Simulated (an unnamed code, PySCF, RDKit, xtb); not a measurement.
**Solving SnGeNH5O, step by step**

Only the formula SnGeNH5O is given. Aim: find the structure of lowest free energy at 298.15 K, then its properties.

The funnel: GFN2-xTB relaxations, single points with a density functional, relaxations at PBE0-D3(BJ)/def2-SVP, harmonic vibrations, and a last energy at a higher level. All values are calculated.

6 further runs of the same task are left out: 6 set aside as unsound or not needed.

**1. Possible bonding patterns**

All bonding patterns within simple valence rules are listed by program: one Lewis structure each, at most two rings and one unusual centre or charged pair. O–O, O–halogen and N–halogen bonds and N–N–N chains are not drawn. That gives 57 candidates.

c008 [O-]/[NH+]=[GeH]/[SnH3]; c030 [NH2]/[GeH]=[SnH]/[OH]; c037 [NH2][Sn](=[O])[GeH3]; c044 N[O][SnH]=[GeH2]; c051 [O-][NH2+][SnH]=[GeH2]; c057 [NH]=[GeH][SnH2][OH]; c072 [GeH3][Sn@@H]1[NH][O]1; c088 [OH][SnH2][N]=[GeH2]; c090 [OH]/[GeH]=[N]\[SnH3]; c109 [OH]/[SnH]=[N]\[GeH3]; c113 [OH][GeH2][N]=[SnH2]; c125 [NH2]/[GeH]=[SnH]\[OH]; c158 [NH2][Ge]([OH])=[SnH2]; c204 N[O][GeH]=[SnH2]; c219 [NH2]/[SnH]=[GeH]/[OH]; c225 O=[N][SnH2][GeH3]; c260 [O-][N+](=[GeH2])[SnH3]; c268 [O-][N+]([GeH3])=[SnH2]; c301 [O]=[SnH][NH][GeH3]; c320 [NH]=[Sn]([OH])[GeH3]; c339 [NH]=[GeH][O][SnH3]; c363 [O-]/[NH+]=[SnH]/[GeH3]; c377 [NH]=[SnH][O][GeH3]; c383 O/[N]=[SnH]\[GeH3]; c425 [O-]/[NH+]=[GeH]\[SnH3]; c434 [NH]=[SnH][GeH2][OH]; c456 [GeH3][O][N]=[SnH2]; c462 O[N@]1[GeH2][SnH2]1; c463 [GeH3][N@]1[O][SnH2]1; c494 [NH]=[Ge]([OH])[SnH3]; c509 [SnH3][Ge@@H]1[NH][O]1; c514 [NH2][SnH2][GeH]=[O]; c544 O[NH][SnH]=[GeH2]; c560 [SnH3][N@]1[O][GeH2]1; c562 [NH]1[O][GeH2][SnH2]1; c575 [NH2]/[SnH]=[GeH]\[OH]; c594 [NH2][Sn]([OH])=[GeH2]; c622 [NH]1[O][SnH2][GeH2]1; c625 [NH2][GeH2][SnH]=[O]; c659 [GeH2]=[N][O][SnH3]; and 17 more.

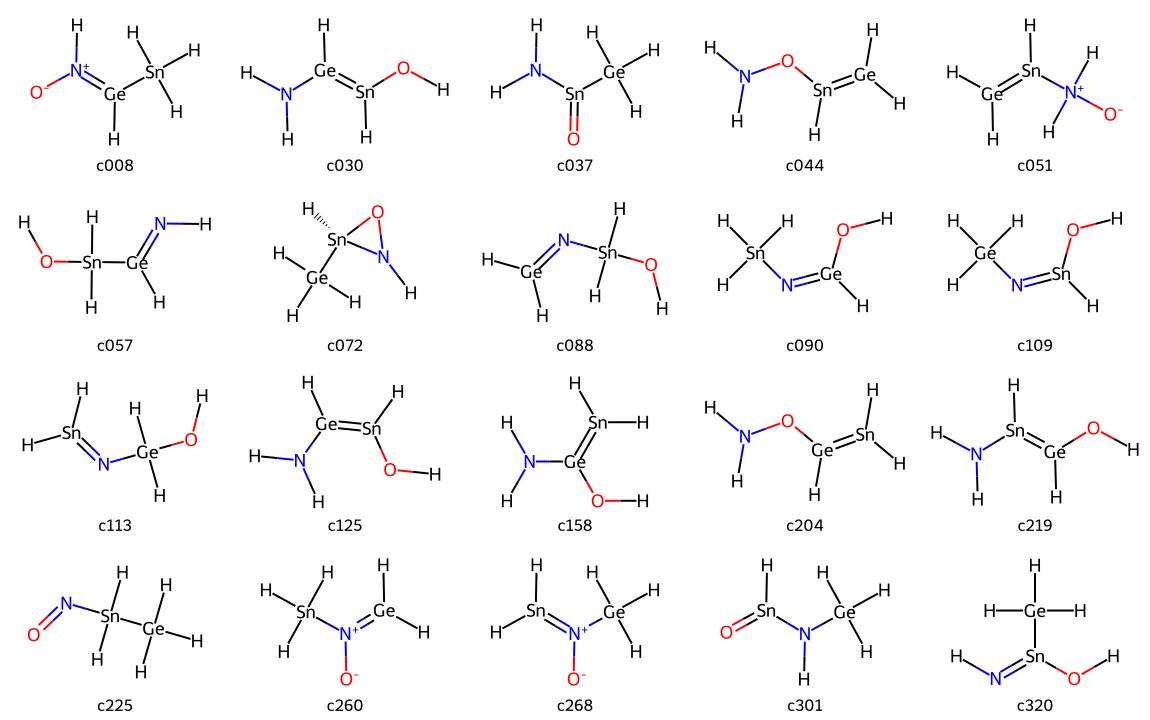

Structural formulas of the candidates (the first 20).

Candidates are built by distance geometry, with a force field where one applies, in up to four conformers (letters a to d). 10 starts with atoms placed at random are added, to find patterns that the rules miss.

**2. First filter: tight binding**

All 90 starts are relaxed the same way. One of them, c057a (enumerated, embedded by distance geometry), in full:

Input file start.xyz:

```xyz
9
c057a
Ge    -1.969315     0.982426    -1.477821
N     -2.624374     2.173386    -2.698913
O      1.379330     2.420114    -0.470438
Sn     0.036710     1.031452     0.062003
H     -3.504460     1.991302    -3.284197
H     -2.899699    -0.085848    -1.016872
H      0.906363    -0.400611     0.557065
H     -0.739209     1.677815     1.505440
H      1.842753     2.790388     0.281032
```

The run is started by

```bash
$ xtb start.xyz --gfn 2 --opt
```

What it wrote (excerpt; [...] marks lines left out):

```text
* xtb version 6.7.1
[...]
          :  # basis functions                  33          :
[...]
          :  # electrons                        24          :
[...]
          :  Hamiltonian                  GFN2-xTB          :
[...]
          :  net charge                          0          :
          :  unpaired electrons                  0          :
[...]
   *** convergence criteria satisfied after 17 iterations ***
[...]
   *** GEOMETRY OPTIMIZATION CONVERGED AFTER 90 ITERATIONS ***
[...]
   *** convergence criteria satisfied after 3 iterations ***
[...]
         ::                     SUMMARY                     ::
         :::::::::::::::::::::::::::::::::::::::::::::::::::::
         :: total energy             -13.527982689606 Eh    ::
         :: gradient norm              0.000506011787 Eh/a0 ::
         :: HOMO-LUMO gap              3.622124094653 eV    ::
         ::.................................................::
         :: SCC energy               -13.596912600868 Eh    ::
         :: -> isotropic ES            0.035117371854 Eh    ::
         :: -> anisotropic ES          0.002226146118 Eh    ::
         :: -> anisotropic XC          0.001311574198 Eh    ::
         :: -> dispersion             -0.005370492748 Eh    ::
         :: repulsion energy           0.068929911261 Eh    ::
         :: add. restraining           0.000000000000 Eh    ::
         :: total charge              -0.000000000000 e     ::
         :::::::::::::::::::::::::::::::::::::::::::::::::::::
[...]
        12        2.0000           -0.4035932             -10.9823 (HOMO)
        13                         -0.2704826              -7.3602 (LUMO)
[...]
          | TOTAL ENERGY              -13.527982689606 Eh   |
          | GRADIENT NORM               0.000506011787 Eh/α |
          | HOMO-LUMO GAP               3.622124094653 eV   |
           -------------------------------------------------
[...]
```

Hardware: 2 threads of Intel Xeon Platinum 8375C at 2.90GHz (Ice Lake), shared host.

**3. The minima found**

90 of the 90 relaxations converged; 9 ended on a minimum already found. 81 distinct structures remain, the lowest 22 here:

| label | start | SMILES after | spin | energy (kcal/mol) | note |
| --- | --- | --- | --- | --- | --- |
| c158a | drawn | [NH2][Ge]([OH])[SnH2] ‡ | singlet | 0.0 |  |
| c421 | random | [NH2]1[GeH][OH][SnH]1 ‡ | singlet | 4.8 |  |
| c219a | drawn | [NH2][SnH][GeH][OH] ‡ | singlet | 15.5 |  |
| c598 | random | [NH2][SnH].[OH][GeH] ‡ | singlet | 16.1 | fell apart |
| c125a | drawn | [NH2][GeH][SnH][OH] ‡ | singlet | 16.7 |  |
| c993a | drawn | [NH2][GeH2][O][SnH] ‡ | singlet | 17.3 | bonds changed |
| c575a | drawn | [NH2][SnH][GeH][OH] ‡ | singlet | 18.4 |  |
| c030a | drawn | [NH2][GeH][SnH][OH] ‡ | singlet | 20.4 |  |
| c330 | random | [OH][Sn]1[NH2][GeH2]1 ‡ | singlet | 21.0 |  |
| c682a | drawn | [OH][GeH2][NH][SnH] ‡ | singlet | 24.0 | bonds changed |
| c743a | drawn | [NH2][Ge][O][SnH3] ‡ | singlet | 24.3 |  |
| c850a | drawn | [OH][GeH2][NH][SnH] ‡ | singlet | 24.5 | bonds changed |
| c863 | random | [NH2][GeH2][Sn][OH] ‡ | singlet | 27.9 |  |
| c594b | drawn | [NH2][Sn]([OH])[GeH2] ‡ | singlet | 30.8 |  |
| c594a | drawn | [NH2][Sn]([OH])[GeH2] ‡ | singlet | 33.0 |  |
| c388 | random | [NH2][SnH3].[O][Ge] ‡ | singlet | 42.5 | fell apart |
| c967a | drawn | [NH2][SnH].[O][GeH2] ‡ | singlet | 49.3 | loosely bound |
| c204b | drawn | [NH2][O][GeH][SnH2] ‡ | singlet | 53.7 |  |
| c494a | drawn | [NH]=[Ge]([OH])[SnH3] | singlet | 59.3 |  |
| c494b | drawn | [NH]=[Ge]([OH])[SnH3] | singlet | 60.1 |  |
| c550 | random | [NH2]1[O][GeH]1.[SnH2] ‡ | singlet | 60.3 | loosely bound |
| c757a | drawn | [NH2][O][Ge].[SnH3] ‡ | singlet | 60.5 | H-bridged |

‡ marks the bonded skeleton alone, with all bonds drawn single: no Lewis structure was assigned that passes a check against the bond lengths.

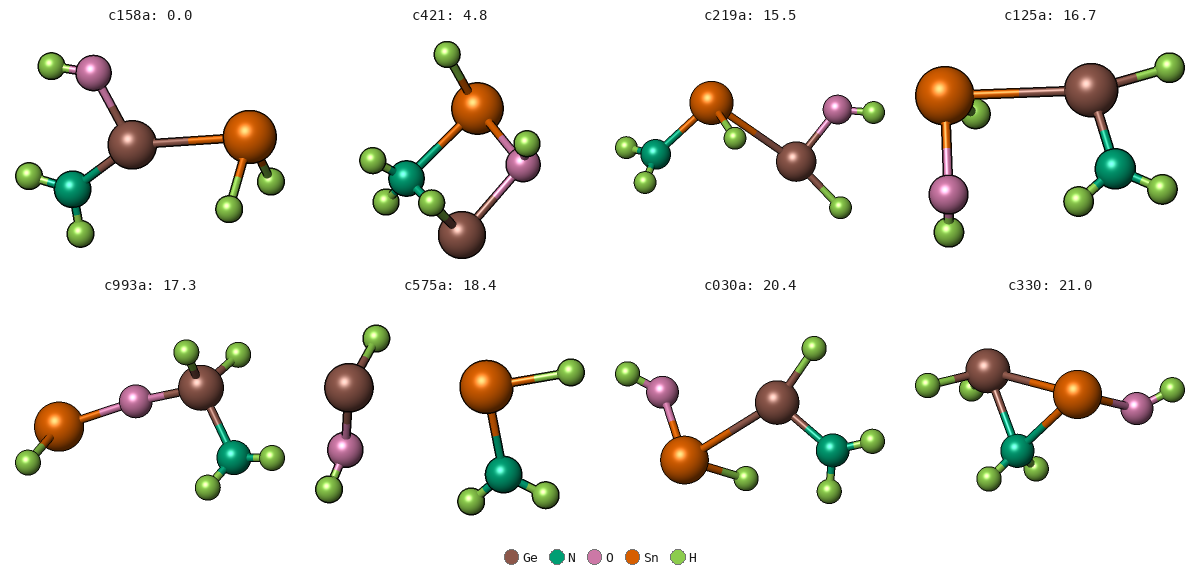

The 8 lowest minima that did not fall apart, with their GFN2-xTB energies in kcal/mol.

**4. Single points on the low minima**

A choice of the minima (the low ones first, few conformers of a pattern, up to a cap) and the lowest that fell apart get a single point at r2SCAN-D4/def2-SVP on the tight-binding geometry, and one at HF/STO-3G for comparison. The lowest singlets are also tried as triplets at the same geometry (label ending in t). The first, c158a:

Input file input.yaml:

```yaml
crystal:
  periodic: [false, false, false]
  atoms:
    - {symbol: Ge, position_ang: [1.068259, -0.196584, 0.425781]}
    - {symbol: "N", position_ang: [-0.131581, -1.219059, -0.475853]}
    - {symbol: O, position_ang: [2.590200, -0.834242, -0.192889]}
    - {symbol: Sn, position_ang: [1.601261, 1.774409, 2.234832]}
    - {symbol: H, position_ang: [0.037707, -1.949541, -1.149872]}
    - {symbol: H, position_ang: [-1.122241, -1.090774, -0.344314]}
    - {symbol: H, position_ang: [2.623627, -1.530058, -0.847071]}
    - {symbol: H, position_ang: [0.220378, 1.070830, 3.113239]}
    - {symbol: H, position_ang: [0.406604, 2.690149, 1.282627]}
basis:
  gaussian: {orbitals: def2-SVP}
total_charge: 0
hamiltonian: {xc: r2scan, dispersion: d4}
scf: {lower_state_search: off}
output: {orbitals: {seedname: orbitals}}
```

The run is started by

```bash
$ dft run input.yaml --threads 2 --pin off --max-ram 4350MiB --events-out events.jsonl --progress --plain --runs-dir runs
```

What it wrote (excerpt; [...] marks lines left out):

```text
Warning: RAYON_NUM_THREADS=2 ignored (pool sized by the plan → 2); use --threads N
Functional definition: r2SCAN
  name "r2SCAN"
[...]
1247 factors; their error is unknown
[...]
mean field -65958.64611224 eV, -2423.9355362489 hartree, gradient 8.9e-6 eV, S^2 0.000000; 0 other end points of the search recorded, 0 dependent functions left out
reference -65958.64612397 eV, -2423.9355366799 hartree; 37, 37 occupied and 74, 74 virtual orbitals, 1247 factors
Total energy: -65958.69403663 eV, -2423.9372974376 hartree
Checks for a lower state left out: stability, starts, cluster_reference, orbital_swaps, neighbouring_geometries, increment
```

Run time: 1.8 s. Hardware: 2 threads of Intel Xeon Platinum 8375C at 2.90GHz (Ice Lake), shared host.

Relative energies in kcal/mol, each column from its lowest structure that stays in one piece:

| label | SMILES | spin | GFN2-xTB | HF/STO-3G | r2SCAN-D4/def2-SVP |
| --- | --- | --- | --- | --- | --- |
| c421 | [NH2]1[GeH][OH][SnH]1 ‡ | singlet | 4.8 | 19.3 | 0.0 |
| c330 | [OH][Sn]1[NH2][GeH2]1 ‡ | singlet | 21.0 | 28.4 | 5.6 |
| c682a | [OH][GeH2][NH][SnH] ‡ | singlet | 24.0 | 14.5 | 11.6 |
| c850a | [OH][GeH2][NH][SnH] ‡ | singlet | 24.5 | 16.5 | 12.6 |
| c993a | [NH2][GeH2][O][SnH] ‡ | singlet | 17.3 | 34.3 | 13.7 |
| c743a | [NH2][Ge][O][SnH3] ‡ | singlet | 24.3 | 0.0 | 14.7 |
| c863 | [NH2][GeH2][Sn][OH] ‡ | singlet | 27.9 | 29.3 | 15.7 |
| c158a | [NH2][Ge]([OH])[SnH2] ‡ | singlet | 0.0 | 52.0 | 17.7 |
| c125a | [NH2][GeH][SnH][OH] ‡ | singlet | 16.7 | 69.9 | 22.9 |
| c594a | [NH2][Sn]([OH])[GeH2] ‡ | singlet | 33.0 | 65.5 | 26.9 |
| c030a | [NH2][GeH][SnH][OH] ‡ | singlet | 20.4 | 66.4 | 27.4 |
| c594b | [NH2][Sn]([OH])[GeH2] ‡ | singlet | 30.8 | 73.3 | 30.0 |
| c575a | [NH2][SnH][GeH][OH] ‡ | singlet | 18.4 | 74.8 | 33.5 |
| c598 | [NH2][SnH].[OH][GeH] ‡ | singlet | 16.1 | 83.6 | 36.6 |
| c219a | [NH2][SnH][GeH][OH] ‡ | singlet | 15.5 | 77.9 | 36.9 |
| c682at | [OH][GeH2][NH][SnH] ‡ | triplet | – | – | 63.6 |
| c421t | [NH2]1[GeH][OH][SnH]1 ‡ | triplet | – | – | 67.0 |
| c330t | [OH][Sn]1[NH2][GeH2]1 ‡ | triplet | – | – | 73.0 |

‡ marks the bonded skeleton alone, with all bonds drawn single: no Lewis structure was assigned that passes a check against the bond lengths.

**5. Patterns that tight binding lost**

Some ordinary bonding patterns rearranged or fell apart under GFN2-xTB. Their starts are relaxed at r2SCAN-D4/def2-SVP instead (label ending in r). The first, c072ar:

Input file input.yaml:

```yaml
crystal:
  periodic: [false, false, false]
  atoms:
    - {symbol: Ge, position_ang: [-1.537613, -0.076240, -0.518863]}
    - {symbol: "N", position_ang: [1.498048, 2.302255, 0.445168]}
    - {symbol: O, position_ang: [0.638647, 2.973258, -0.357219]}
    - {symbol: Sn, position_ang: [0.706890, 1.103408, -1.073917]}
    - {symbol: H, position_ang: [-1.614220, -1.425456, -1.228035]}
    - {symbol: H, position_ang: [-1.576500, -0.311183, 1.024081]}
    - {symbol: H, position_ang: [-2.691604, 0.836100, -0.945003]}
    - {symbol: H, position_ang: [1.259742, 1.265708, -2.768234]}
    - {symbol: H, position_ang: [2.456933, 2.559037, 0.115297]}
basis:
  gaussian:
    orbitals: def2-SVP
hamiltonian:
  xc: {name: r2SCAN}
  dispersion: d4
scf:
  lower_state_search: "off"
relax:
  f_tol: 0.01
output:
  orbitals: {seedname: orbitals}
```

The run is started by

```bash
$ dft run input.yaml --threads 2 --pin off --max-ram 4350MiB --events-out events.jsonl --progress --plain --runs-dir runs
```

What it wrote (excerpt; [...] marks lines left out):

```text
Warning: RAYON_NUM_THREADS=2 ignored (pool sized by the plan → 2); use --threads N
[...]
[... 2 set-up lines as earlier in the session ...]
[...]
1247 factors; their error is unknown
[...]
mean field -65955.03423227 eV, -2423.8028021082 hartree, gradient 9.7e-6 eV, S^2 0.000000; 0 other end points of the search recorded, 0 dependent functions left out
[...]
reference -65955.03424420 eV, -2423.8028025466 hartree; 37, 37 occupied and 74, 74 virtual orbitals, 1247 factors
[...]
Atom 5 at    -1.456645     0.046589     0.985075 Å, force    -0.001458    -0.000744    -0.005770 eV/Å
Atom 6 at    -2.417299     0.949067    -1.164888 Å, force     0.003147    -0.003547     0.002163 eV/Å
Atom 7 at     1.021604     1.638431    -2.668102 Å, force     0.001141    -0.002587     0.008167 eV/Å
Atom 8 at     2.292858     2.662220     0.108440 Å, force     0.007209    -0.001453     0.001587 eV/Å
Dipole moment:     0.223546    -0.323507    -0.220512 e Å
Checks for a lower state left out: stability, starts, cluster_reference, orbital_swaps, neighbouring_geometries, increment
```

Run time: 49 s. Hardware: 2 threads of Intel Xeon Platinum 8375C at 2.90GHz (Ice Lake), shared host.

Energies at r2SCAN-D4/def2-SVP after that relaxation, from the lowest structure of the screen (which was not relaxed at this level):

| label | SMILES | spin | energy (kcal/mol) |
| --- | --- | --- | --- |
| c072ar | [GeH3][Sn@@H]1[NH][O]1 | singlet | 94.3 |
| c462ar | O[N@]1[GeH2][SnH2]1 | singlet | 101.6 |
| c562ar | [NH]1[O][GeH2][SnH2]1 | singlet | 81.0 |
| c622ar | [NH]1[O][SnH2][GeH2]1 | singlet | 80.2 |
| c682ar | [OH][Ge@@H]1[NH][SnH2]1 | singlet | 39.2 |

(Part 1 of 3 ends here.)
